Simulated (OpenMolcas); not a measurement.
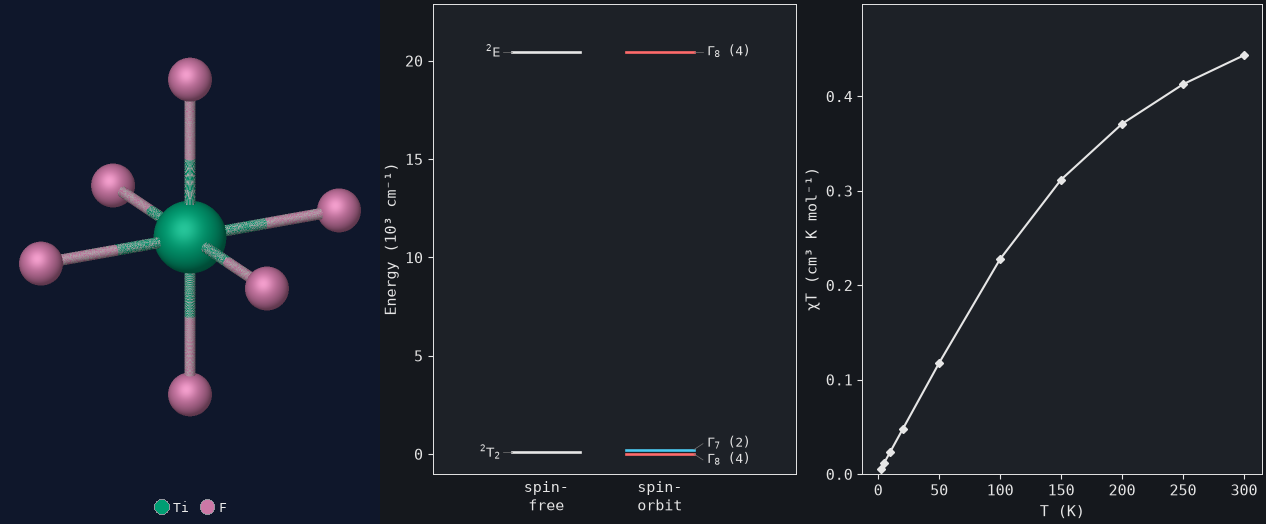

Ti³⁺ (3d) as a dopant in Cs₂GeF₆, a cluster with its 6 nearest F⁻ at 1.918 Å (octahedron) embedded in model potentials and point charges; the geometry was set, not optimised, and its levels and susceptibility. Labels give the representation in O, Td, D4 or D3 as the site allows (double group for half-integer spin) where it could be assigned and, in brackets, the degeneracy; spin-free states, where drawn, share the zero of the spin-orbit levels. Computed with OpenMolcas: state-averaged SS-CASPT2, IPEA shift 0.25, real shift 0.3 hartree, closed shells 3s 3p correlated, active space 1 electron in the shell 3d, basis ANO-RCC-VTZP on the metal and ANO-RCC-VDZP on the ligands, DKH2 scalar Hamiltonian, spin-orbit coupling by RASSI with atomic mean-field integrals. Powder susceptibility by Van Vleck's formula.

Q: Describe the ground state and the low levels.

A: The ground level is Γ₈, 4-fold degenerate, 100 % from states of spin multiplicity 2. The next level lies at 216 cm⁻¹ (Γ₇). The lowest spin-free state is ²T₂; of the same spin there follows at 20,400 cm⁻¹ (²E) above it. A ligand-field fit to the spin-free states gives |10Dq| = 20,400 cm⁻¹. χT is 0.00502 cm³ K mol⁻¹ at 2 K and 0.443 at 300 K, an effective moment of 1.88 μB.

Caveat: the geometry is set by hand, with no relaxation and no charge compensation.

Timing: the OpenMolcas run behind this (15 atoms in its input) took 13 s of wall time on one thread of Arm Neoverse V2. The command was `OMP_NUM_THREADS=1 MOLCAS_MEM=2457 MOLCAS_PROJECT=a pymolcas a.inp > a.log`. The host was shared with other jobs, which can slow a run.
